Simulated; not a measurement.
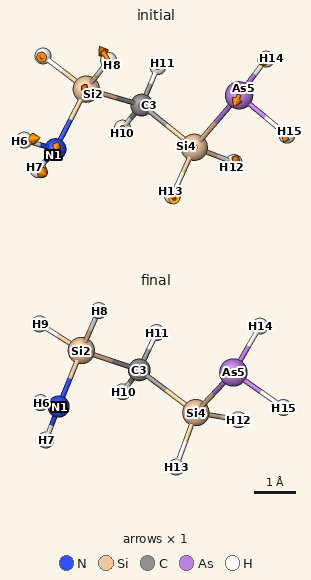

The structure of CH$_{10}$AsNSi$_{2}$ before (top) and after (bottom) a relaxation, at one scale. The orange arrows give the displacements, at their true length.

A ball-and-stick model, seen from a free direction.

The run was meant to prepare an end point of a later path (hydrogen shift) calculation, from a guessed geometry; whether the relaxed structure still is that end point isn't judged here.

Computed with RHF/def2-SVP.

Input file:
```yaml
crystal:
  periodic: [false, false, false]
  atoms:
    - { symbol: "N", position_ang: [0.2492, 1.471, 1.9259] }
    - { symbol: Si, position_ang: [0.163, -0.2454, 1.5842] }
    - { symbol: C, position_ang: [0.942, -0.5925, -0.0774] }
    - { symbol: Si, position_ang: [0.1131, 0.2681, -1.4431] }
    - { symbol: As, position_ang: [-2.082, -0.667, -1.6623] }
    - { symbol: H, position_ang: [-0.1991, 1.6664, 2.868] }
    - { symbol: H, position_ang: [1.2331, 1.7954, 1.9697] }
    - { symbol: H, position_ang: [-1.1878, -0.6955, 1.5596] }
    - { symbol: H, position_ang: [0.9058, -0.9334, 2.6856] }
    - { symbol: H, position_ang: [2.0211, -0.2185, -0.0213] }
    - { symbol: H, position_ang: [0.9701, -1.6878, -0.2248] }
    - { symbol: H, position_ang: [0.7846, 0.0741, -2.6863] }
    - { symbol: H, position_ang: [-0.1156, 1.7228, -1.1708] }
    - { symbol: H, position_ang: [-1.5352, -1.9739, -2.2246] }
    - { symbol: H, position_ang: [-2.284, -0.0346, -3.0531] }
basis:
  gaussian: { orbitals: def2-SVP }
hamiltonian:
  xc: hf
relax:
  f_tol: 0.02
  max_steps: 50
```

Launched with:
```bash
dft run input.yaml --threads 2 --pin off --max-ram 3072MiB --backend cpu --events-out ev --progress --plain --runs-dir out
```

### Describe what moved and what it gained.

The atom that moves furthest after the best rigid fit is H6 (0.56 Å). Largest moves by element: H 0.56 Å, As 0.37 Å, N 0.27 Å, Si 0.22 Å, C 0.11 Å. Some distances before and after: C3–Si4 1.815 → 1.890 Å, N1–H6 1.061 → 1.001 Å, Si4–H12 1.426 → 1.484 Å, Si2–H8 1.424 → 1.482 Å. Bond angles that change, for instance: Si2–N1–H6 109.4° → 120.7°, Si2–N1–H7 111.2° → 122.0°, N1–Si2–H9 106.4° → 114.4°. After 14 accepted moves (16 points after the start) the energy has fallen by 0.488 eV. Largest force component: 2.2 eV/Å at the start, 0.0076 eV/Å at the end. The line search rejected the trial steps at points 8, 12 of the run, counted from 0. Cost: 45 s on 2 threads of AMD EPYC 9R14 (Zen 4), with other jobs on the host, peak memory 0.46 GiB.

Limits of the set-up: Hartree-Fock leaves out electron correlation.
